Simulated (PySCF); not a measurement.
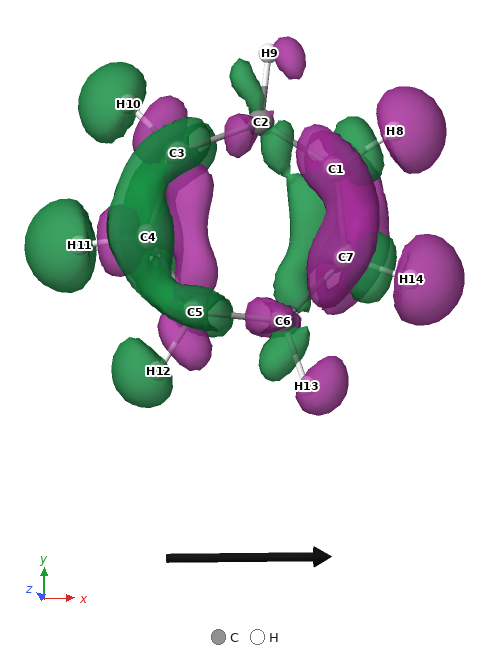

*C$_{7}$H$_{7}$, charge +1, SMILES `[cH+]1cccccc1`. Change of the electron density in a uniform field of 0.21 V/Å along +x (arrow), surfaces at ±0.002 e/Å³ (green: gain, purple: loss).*

Method: TPSS/def2-SVPD; geometry: GFN2-xTB; program: PySCF. No frequency check shows the geometry to be a minimum.

Cartesian coordinates (Å):

```
C1       1.3572    0.8530    0.0000
C2       0.1792    1.5930    0.0000
C3      -1.1337    1.1333    0.0000
C4      -1.5929   -0.1797    0.0000
C5      -0.8527   -1.3574    0.0000
C6       0.5296   -1.5130    0.0000
C7       1.5131   -0.5292    0.0000
H8       2.2749    1.4299    0.0000
H9       0.3005    2.6701    0.0000
H10     -1.9002    1.8997    0.0000
H11     -2.6700   -0.3012    0.0000
H12     -1.4292   -2.2753    0.0000
H13      0.8878   -2.5360    0.0000
H14      2.5363   -0.8871    0.0000
```

The field was applied in both directions; the picture shows the one opposite to the script's first.

How large is the response?

Answer. The induced dipole is 0.92 D (along the field); α along this axis, from the fields in both directions, is 90 bohr³ (13.4 Å³).

Cost of the run: 3.8 min on 1 thread of Arm Neoverse V1, on a shared host, peak memory 0.79 GiB.
